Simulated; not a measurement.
# CH3N: one change and its effect

System: CH3N.
Method of run 1: RKS PBE0-D4/def2-TZVPP.

The geometry comes from this level: PBE0-D4/def2-TZVP. Text and figures count atoms from 1; the logs count them from 0 in places.

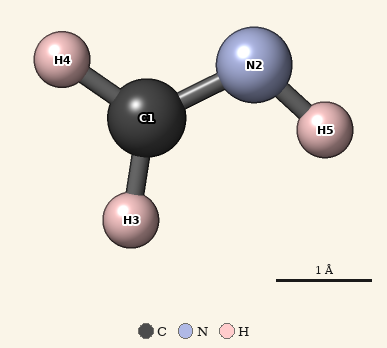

Fig. 1: The structure (ball-and-stick view, seen on its broad side; atoms are numbered from 1 in the order of the input). Bond lengths as drawn: C–H 1.09 to 1.10 Å, C–N 1.26 Å and H–N 1.02 Å.

**The input, run 1**
```yaml
crystal:
  periodic: [false, false, false]
  atoms:
    - {symbol: C, position_ang: [-0.037246, -0.386546, 0.038021]}
    - {symbol: N, position_ang: [0.623209, 0.654265, -0.225941]}
    - {symbol: H, position_ang: [-1.090159, -0.400586, 0.342728]}
    - {symbol: H, position_ang: [0.457492, -1.356896, -0.036217]}
    - {symbol: H, position_ang: [0.046705, 1.489774, -0.118602]}
basis:
  gaussian: {orbitals: def2-TZVPP}
hamiltonian: {xc: pbe0, dispersion: d4}
output: {orbitals: {seedname: orbitals}}
```

Hardware: 2 CPU threads, shared host.

**Output (run 1)**
```
Functional definition: PBE0
  parameter a = 0.25
  parameter kappa = 0.804
  parameter beta = 0.06672455060314922
  exchange = (1 - a)*pbe_x(kappa = kappa, mu = beta*pi^2/3) + a*exact_x
  correlation = pbe_c(beta = beta)
512 factors; their error is unknown
mean field evaluation 1: about -2568.6329 eV, gradient 4.5e1 eV
mean field evaluation 2: about -2564.9847 eV, gradient 6.0e1 eV
mean field evaluation 4: about -2572.8595 eV, gradient 2.8e0 eV
mean field evaluation 8: about -2572.8782 eV, gradient 3.1e-2 eV
mean field -2572.87816800 eV, -94.5515287145 hartree, gradient 1.2e-5 eV, S^2 0.000000; 0 other end points of the search recorded, 0 dependent functions left out
reference -2572.87818855 eV, -94.5515294696 hartree; 8, 8 occupied and 96, 96 virtual orbitals, 512 factors
Total energy: -2572.90803251 eV, -94.5526262151 hartree
```

For run 2 the input was changed thus:
```diff
-  gaussian: {orbitals: def2-TZVPP}
+  gaussian: {orbitals: "def2-QZVPP.json"}
```

What does this change do to the results?

The total energy of run 2 is 3.5 kcal/mol lower, which measures the change of settings and not a stability. The LUMO goes from −0.45 to −0.55 eV. The basis functions go from 104 to 204.

**Output (run 2)**
```
Functional definition: PBE0
  parameter a = 0.25
  parameter kappa = 0.804
  parameter beta = 0.06672455060314922
  exchange = (1 - a)*pbe_x(kappa = kappa, mu = beta*pi^2/3) + a*exact_x
  correlation = pbe_c(beta = beta)
536 factors; their error is unknown
mean field evaluation 1: about -2568.4366 eV, gradient 4.7e1 eV
mean field evaluation 2: about -2564.2724 eV, gradient 6.3e1 eV
mean field evaluation 4: about -2573.0054 eV, gradient 3.4e0 eV
mean field evaluation 8: about -2573.0308 eV, gradient 1.8e-2 eV
mean field -2573.03083533 eV, -94.5571391354 hartree, gradient 2.0e-5 eV, S^2 0.000000; 0 other end points of the search recorded, 0 dependent functions left out
reference -2573.03086211 eV, -94.5571401197 hartree; 8, 8 occupied and 196, 196 virtual orbitals, 536 factors
Total energy: -2573.06070608 eV, -94.5582368653 hartree
```

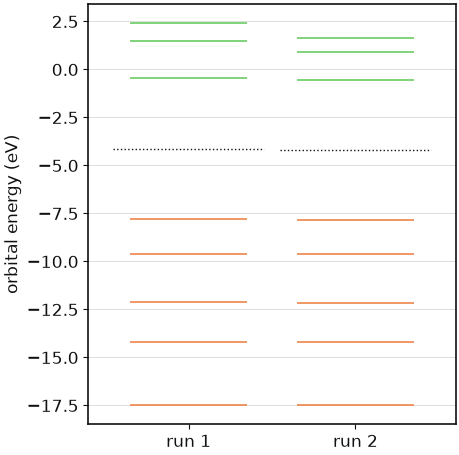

Fig. 2: The five highest filled and three lowest empty orbital energies of the two runs; the dotted lines part filled from empty levels. The HOMO–LUMO gap is 7.33 eV in run 1 and 7.27 eV in run 2.

**The two runs side by side**

```csv
quantity,run 1,run 2
outcome,converged,converged
total energy (hartree),−94.552626,−94.558237
HOMO (eV),−7.78,−7.82
LUMO (eV),−0.45,−0.55
basis functions,104,204
wall time (shared host),0.8 s,1.7 s
```
